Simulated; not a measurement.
**Single-point calculation of PtHSe$_{2}$**

- system: PtHSe$_{2}$ (slab, 4 atoms in the cell)
- method: DFT, PBE, dispersion d3bj, plane waves, PAW, PAW set soft_1

The run did not end well.

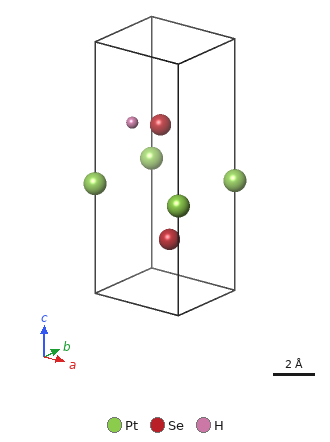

*The structure as given in the input (ball-and-stick view of the cell of the calculation, with the vacuum cut short, seen slightly off an axis). An atom can appear more than once, as a periodic image.*

Input file:
```yaml
crystal:
  lattice:
    - [7.00386782, 0.0, 0.0]
    - [-3.50193391, 6.06552746, 0.0]
    - [0.0, 0.0, 34.29838777]
  atoms:
    - { symbol: Pt, position: [0.0, 0.0, 0.2933875807] }
    - { symbol: Se, position: [0.3333333333, 0.6666666666, 0.3663885808] }
    - { symbol: Se, position: [0.6666666667, 0.3333333333, 0.2203865806] }
    - { symbol: H, position: [0.3333333333, 1.1666666666, 0.3884362535], spin: 1.0 }
basis:
  ecutwfc: 420
kpoints:
  mp_grid: { grid: [9, 9, 1] }
hamiltonian:
  xc: pbe
  pseudopotentials: { kind: paw, paw: { folder: soft_1 } }
  dispersion: d3bj
scf:
  occupations: { method: gaussian, width: 0.05 }
  max_iter: 80
output:
  forces: true
  eigenvalues: true
magnetization:
  spin_polarized: true
efield:
  axis: 3
  dipole_correction: true
  ramp_width: 0.04
```

Run as:
```bash
dft run input.yaml --threads 1 --pin off --max-ram 3072MiB --backend cpu --events-out ev --progress --plain --runs-dir out
```

What the program printed:
```
Engine: dft, aarch64-unknown-linux-gnu
Pseudopotentials: kind: paw
Pseudopotential: Pt, paw, valence charge 18, recommended cutoff 420 eV (normal), [file]
Pseudopotential: Se, paw, valence charge 16, recommended cutoff 420 eV (normal), [file]
Pseudopotential: H, paw, valence charge 1, recommended cutoff 420 eV (normal), [file]
Functional definition: PBE
  parameter kappa = 0.804
  parameter beta = 0.06672455060314922
  exchange = pbe_x(kappa = kappa, mu = beta*pi^2/3)
  correlation = pbe_c(beta = beta)
Crystal: 4 atoms, lattice volume = 1457.069 Å³
Basis set: ecut = 420 eV, 28453 PW (Γ), exchange–correlation on 96×96×480 points (8 copies of the dense FFT grid, shifted against one another)
Bands: 32, of which v1, the nominal top of the filled ones, is band 26 counted from 1 (25 counted from 0)
Symmetry: 2 space group operations
k-points: 25 of 81 (time reversal used)
Non-local potential: Pt, projectors of the file, l = 0: 3, l = 1: 2, l = 2: 2, l = 3: 1
Non-local potential: Se, projectors of the file, l = 0: 2, l = 1: 2, l = 2: 3, l = 3: 1
Non-local potential: H, projectors of the file, l = 0: 2, l = 1: 1
PAW form: soft (Blöchl's): semilocal exchange-correlation on the pseudo side does not see the compensation charge
PAW one-centre angular grid: Pt, 590 points (default); XC on 64 Gauss nodes
PAW one-centre angular grid: Se, 590 points (default); XC on 64 Gauss nodes
PAW one-centre angular grid: H, 110 points (default); XC on 64 Gauss nodes
Starting moments: Σ|m| = 1 μB on 1 of 4 sites
Initial wavefunctions: pseudopotential atomic-orbital guess
Functional: x = pbe(κ = 0.804, μ = 0.2195149727645171), c = pbe(β = 0.06672455060314922)
SCF iter   1: F=—  HF=-23466.096016 eV  |F-HF|=—  |Δ(HF+E_count)|=         —  Δρ=1.74e-2 (↑1.74e-2 ↓1.63e-2)  dr2=6.94e1  dr2_m=1.48e-2  M=0.852 μB ∫|m|=1.117 μB  β_m=1.00  ethr=3.10e-3  p=0.000 e·Å  D=3.27e-7 V/Å  ΔV_dip=-0.00 eV  dr2_dipole=5.55e-6  V_vac-E_F(+/−)=6.12/6.12 eV  ⟨swp⟩=9.0  Hψ=7348  notcnv=0
efield: sawtooth ramp at fractional position 0.7844 (placed from the atoms, in the widest stretch of the axis that holds none; the zero of the levels goes with the place), width 0.0400; the density the first Hamiltonian is built on has a dipole p = 0.000 e·Å; the dipole correction subtracts the counter field D = 3.27e-7 V/Å, which shifts the + side's vacuum level by -0.00 eV against the − side's; the planar-averaged density in the ramp window peaks in size at 5.7e-7 e/Å³
preconditioner: auto → none  [metal: Δε(μ)=0.020 eV  Ē_g=3.157 eV  σ=0.050 eV  W_gap=0.22  n_scr=94 (ndim 8)  ℏωp=4.2 eV  f_vac=0.812  D(μ)=93.34/eV (n_scr^D=972)  sad-step TF]
SCF iter   2: F=—  HF=-23472.536973 eV  |F-HF|=—  |Δ(HF+E_count)|=    6.44e0  Δρ=1.59e-2 (↑1.59e-2 ↓1.44e-2)  dr2=4.54e1  dr2_m=5.71e-2  M=0.523 μB ∫|m|=1.400 μB  β_m=1.00  ethr=3.10e-3  p=0.000 e·Å  D=3.42e-7 V/Å  ΔV_dip=-0.00 eV  dr2_dipole=5.61e-1  V_vac-E_F(+/−)=5.52/5.52 eV  ⟨swp⟩=4.5  Hψ=4104  notcnv=0  defer=25  κ⁻¹=1.0e0(r=1)
SCF iter   3: F=—  HF=-23475.096346 eV  |F-HF|=—  |Δ(HF+E_count)|=    2.56e0  Δρ=1.86e-2 (↑1.66e-2 ↓1.86e-2)  dr2=1.38e2  dr2_m=4.50e-2  M=1.000 μB ∫|m|=1.020 μB  β_m=1.00  ethr=3.10e-3  p=-0.497 e·Å  D=-6.18e-2 V/Å  ΔV_dip=2.12 eV  dr2_dipole=1.56e1  V_vac-E_F(+/−)=7.11/5.00 eV  ⟨swp⟩=4.0  Hψ=3347  notcnv=0  κ⁻¹=6.1e-1(r=2)
SCF iter   4: F=—  HF=-23467.793151 eV  |F-HF|=—  |Δ(HF+E_count)|=    7.30e0  Δρ=1.46e-2 (↑1.46e-2 ↓1.41e-2)  dr2=8.25e1  dr2_m=6.00e-3  M=0.872 μB ∫|m|=1.154 μB  β_m=0.30  ethr=3.10e-3  p=-0.038 e·Å  D=-4.74e-3 V/Å  ΔV_dip=0.16 eV  dr2_dipole=8.18e0  V_vac-E_F(+/−)=6.20/6.04 eV  ⟨swp⟩=3.0  Hψ=2439  notcnv=0  defer=94  κ⁻¹=3.1e-4(r=3)
SCF iter   5: F=—  HF=-23469.717392 eV  |F-HF|=—  |Δ(HF+E_count)|=    1.92e0  Δρ=1.66e-2 (↑1.66e-2 ↓1.65e-2)  dr2=1.24e2  dr2_m=3.59e-3  M=1.000 μB ∫|m|=1.021 μB  β_m=1.00  ethr=3.10e-3  p=0.222 e·Å  D=2.75e-2 V/Å  ΔV_dip=-0.94 eV  dr2_dipole=1.39e1  V_vac-E_F(+/−)=5.59/6.54 eV  ⟨swp⟩=3.5  Hψ=2376  notcnv=0  κ⁻¹=1.4e-4(r=4)
SCF iter   6: F=—  HF=-23466.005399 eV  |F-HF|=—  |Δ(HF+E_count)|=    3.71e0  Δρ=1.18e-2 (↑1.15e-2 ↓1.18e-2)  dr2=6.01e1  dr2_m=3.76e-3  M=0.833 μB ∫|m|=1.088 μB  β_m=1.00  ethr=3.10e-3  p=0.061 e·Å  D=7.57e-3 V/Å  ΔV_dip=-0.26 eV  dr2_dipole=7.04e0  V_vac-E_F(+/−)=6.18/6.44 eV  ⟨swp⟩=2.5  Hψ=2151  notcnv=0  defer=113  κ⁻¹=7.4e-5(r=5)
SCF iter   7: F=—  HF=-23465.546080 eV  |F-HF|=—  |Δ(HF+E_count)|=   4.59e-1  Δρ=9.50e-3 (↑8.97e-3 ↓9.50e-3)  dr2=3.71e1  dr2_m=1.42e-2  M=0.575 μB ∫|m|=1.381 μB  β_m=0.30  ethr=3.10e-3  p=0.061 e·Å  D=7.52e-3 V/Å  ΔV_dip=-0.26 eV  dr2_dipole=4.48e0  V_vac-E_F(+/−)=6.24/6.49 eV  ⟨swp⟩=1.5  Hψ=1511  notcnv=0  defer=113  κ⁻¹=2.0e-5(r=6)
SCF iter   8: F=—  HF=-23465.592679 eV  |F-HF|=—  |Δ(HF+E_count)|=   4.66e-2  Δρ=9.36e-3 (↑8.86e-3 ↓9.36e-3)  dr2=3.55e1  dr2_m=2.19e-2  M=0.490 μB ∫|m|=1.594 μB  β_m=0.30  ethr=3.10e-3  p=0.063 e·Å  D=7.84e-3 V/Å  ΔV_dip=-0.27 eV  dr2_dipole=4.24e0  V_vac-E_F(+/−)=6.22/6.49 eV  ⟨swp⟩=3.0  Hψ=2202  notcnv=0  defer=25  κ⁻¹=1.8e-6(r=7)
SCF iter   9: F=—  HF=-23465.606655 eV  |F-HF|=—  |Δ(HF+E_count)|=   1.40e-2  Δρ=9.02e-3 (↑8.55e-3 ↓9.02e-3)  dr2=3.10e1  dr2_m=5.05e-2  M=0.364 μB ∫|m|=1.974 μB  β_m=0.30  ethr=3.10e-3  p=0.065 e·Å  D=8.06e-3 V/Å  ΔV_dip=-0.28 eV  dr2_dipole=3.63e0  V_vac-E_F(+/−)=6.21/6.49 eV  ⟨swp⟩=1.5  Hψ=1600  notcnv=0  defer=25  κ⁻¹=4.4e-7(r=8)
SCF iter  10: F=—  HF=-23465.671784 eV  |F-HF|=—  |Δ(HF+E_count)|=   6.51e-2  Δρ=8.39e-3 (↑8.39e-3 ↓8.36e-3)  dr2=2.31e1  dr2_m=1.20e-1  M=0.041 μB ∫|m|=2.590 μB  β_m=0.30  ethr=3.10e-3  p=0.065 e·Å  D=8.10e-3 V/Å  ΔV_dip=-0.28 eV  dr2_dipole=2.54e0  V_vac-E_F(+/−)=6.22/6.50 eV  ⟨swp⟩=1.5  Hψ=1600  notcnv=0  defer=25  κ⁻¹=3.8e-7(r=8)
SCF iter  11: F=—  HF=-23466.788117 eV  |F-HF|=—  |Δ(HF+E_count)|=    1.12e0  Δρ=1.54e-2 (↑1.54e-2 ↓1.24e-2)  dr2=4.22e1  dr2_m=7.36e-2  M=0.548 μB ∫|m|=1.918 μB  β_m=1.00  ethr=3.10e-3  p=0.235 e·Å  D=2.92e-2 V/Å  ΔV_dip=-1.00 eV  dr2_dipole=1.08e0  V_vac-E_F(+/−)=5.30/6.30 eV  ⟨swp⟩=3.5  Hψ=2531  notcnv=0  defer=25  κ⁻¹=4.8e-7(r=8)
SCF iter  12: F=—  HF=-23465.726012 eV  |F-HF|=—  |Δ(HF+E_count)|=    1.06e0  Δρ=8.74e-3 (↑8.74e-3 ↓7.28e-3)  dr2=2.82e1  dr2_m=8.99e-2  M=0.070 μB ∫|m|=2.645 μB  β_m=1.00  ethr=3.10e-3  p=0.102 e·Å  D=1.26e-2 V/Å  ΔV_dip=-0.43 eV  dr2_dipole=3.59e0  V_vac-E_F(+/−)=6.13/6.57 eV  ⟨swp⟩=2.9  Hψ=2860  notcnv=0  defer=4  κ⁻¹=2.3e-7(r=8)
SCF iter  13: F=—  HF=-23465.988891 eV  |F-HF|=—  |Δ(HF+E_count)|=   2.63e-1  Δρ=6.97e-3 (↑6.97e-3 ↓5.81e-3)  dr2=1.20e1  dr2_m=1.42e-1  M=-0.998 μB ∫|m|=3.819 μB  β_m=0.30  ethr=3.10e-3  p=0.095 e·Å  D=1.18e-2 V/Å  ΔV_dip=-0.40 eV  dr2_dipole=1.42e0  V_vac-E_F(+/−)=6.15/6.55 eV  ⟨swp⟩=2.0  Hψ=2701  notcnv=0  defer=4  κ⁻¹=6.0e-7(r=8)
SCF iter  14: F=—  HF=-23468.014111 eV  |F-HF|=—  |Δ(HF+E_count)|=    2.03e0  Δρ=1.46e-2 (↑1.46e-2 ↓1.15e-2)  dr2=7.48e1  dr2_m=2.50e-1  M=-0.144 μB ∫|m|=2.203 μB  β_m=0.30  ethr=3.10e-3  p=-0.304 e·Å  D=-3.78e-2 V/Å  ΔV_dip=1.30 eV  dr2_dipole=9.58e0  V_vac-E_F(+/−)=6.61/5.32 eV  ⟨swp⟩=3.4  Hψ=2655  notcnv=0  defer=20  κ⁻¹=8.8e-7(r=8)
SCF iter  15: F=—  HF=-23465.563919 eV  |F-HF|=—  |Δ(HF+E_count)|=    2.45e0  Δρ=5.65e-3 (↑5.65e-3 ↓4.76e-3)  dr2=1.13e0  dr2_m=2.91e-1  M=-2.133 μB ∫|m|=4.283 μB  β_m=1.00  ethr=3.10e-3  p=-0.011 e·Å  D=-1.41e-3 V/Å  ΔV_dip=0.05 eV  dr2_dipole=9.81e-2  V_vac-E_F(+/−)=6.23/6.19 eV  ⟨swp⟩=2.5  Hψ=2241  notcnv=0  defer=68  κ⁻¹=8.6e-7(r=8)
SCF iter  16: F=—  HF=-23466.359226 eV  |F-HF|=—  |Δ(HF+E_count)|=   7.95e-1  Δρ=8.08e-3 (↑8.08e-3 ↓4.13e-3)  dr2=8.81e0  dr2_m=2.40e-1  M=-3.000 μB ∫|m|=5.338 μB  β_m=1.00  ethr=2.21e-3  p=-0.015 e·Å  D=-1.90e-3 V/Å  ΔV_dip=0.07 eV  dr2_dipole=1.04e0  V_vac-E_F(+/−)=6.08/6.01 eV  ⟨swp⟩=2.5  Hψ=2096  notcnv=0  defer=57  κ⁻¹=2.9e-6(r=8)
SCF iter  17: F=—  HF=-23467.020370 eV  |F-HF|=—  |Δ(HF+E_count)|=   6.61e-1  Δρ=6.38e-3 (↑6.38e-3 ↓5.01e-3)  dr2=1.06e1  dr2_m=1.85e-2  M=-3.000 μB ∫|m|=5.527 μB  β_m=1.00  ethr=2.21e-3  p=-0.035 e·Å  D=-4.32e-3 V/Å  ΔV_dip=0.15 eV  dr2_dipole=1.18e0  V_vac-E_F(+/−)=6.18/6.03 eV  ⟨swp⟩=2.5  Hψ=2156  notcnv=0  defer=63  κ⁻¹=2.7e-5(r=8)
SCF iter  18: F=—  HF=-23467.066694 eV  |F-HF|=—  |Δ(HF+E_count)|=   4.63e-2  Δρ=5.74e-3 (↑5.74e-3 ↓5.67e-3)  dr2=1.09e1  dr2_m=2.69e-3  M=-3.000 μB ∫|m|=5.545 μB  β_m=1.20  ethr=2.21e-3  p=-0.036 e·Å  D=-4.45e-3 V/Å  ΔV_dip=0.15 eV  dr2_dipole=1.25e0  V_vac-E_F(+/−)=6.22/6.06 eV  ⟨swp⟩=1.6  Hψ=1963  notcnv=0  defer=56
Mixer restart at iter 18: flushing history
spin-set hold released at iteration 18 (site moments' squared step at or under half its running peak, from the soft ceiling on): the magnetisation degrees of freedom join the quasi-Newton model from the next iteration; the mixer history was flushed
SCF iter  19: F=—  HF=-23478.570612 eV  |F-HF|=—  |Δ(HF+E_count)|=    1.15e1  Δρ=2.02e-2 (↑2.02e-2 ↓1.73e-2)  dr2=1.45e2  dr2_m=1.35e0  M=1.000 μB ∫|m|=1.400 μB  β_m=1.20  ethr=2.21e-3  p=1.310 e·Å  D=1.63e-1 V/Å  ΔV_dip=-5.58 eV  dr2_dipole=2.01e1  V_vac-E_F(+/−)=1.60/7.18 eV  ⟨swp⟩=5.3  Hψ=4634  notcnv=0  defer=61  κ⁻¹=1.0e0(r=1)
```

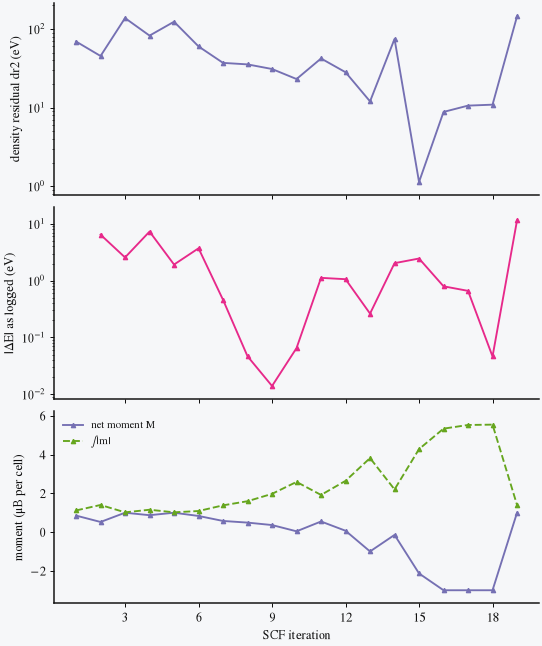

*Convergence of the self-consistent field: density residual dr2, size of the energy change and magnetic moment against the SCF iteration.*

The run ended after 19 iterations. The net moment doesn't settle. Over the last steps it still swings between −3.0 and 1.0 μB per cell.

```
density mixer auto → broyden: gapped, with many states about μ (density of states about μ 1.82 of a free-electron gas's, 94 screened modes)
```

Outcome:

```json
{"quantity": "outcome", "value": "stopped at the time limit"}
{"quantity": "hardware", "value": "1 thread of Arm Neoverse V2, 24 GiB of memory available, shared host"}
{"quantity": "wall time", "value": "4.5 min"}
{"quantity": "peak memory", "value": "2.3 GiB"}
```

What went wrong:

This input holds a deliberate fault: a lattice typed in bohr (`crystal.lattice`). Numbers in bohr are read as ångström, so the cell is 1.89 times too large and the atoms hardly bond. The run was cut off by its time limit, so the output is incomplete.
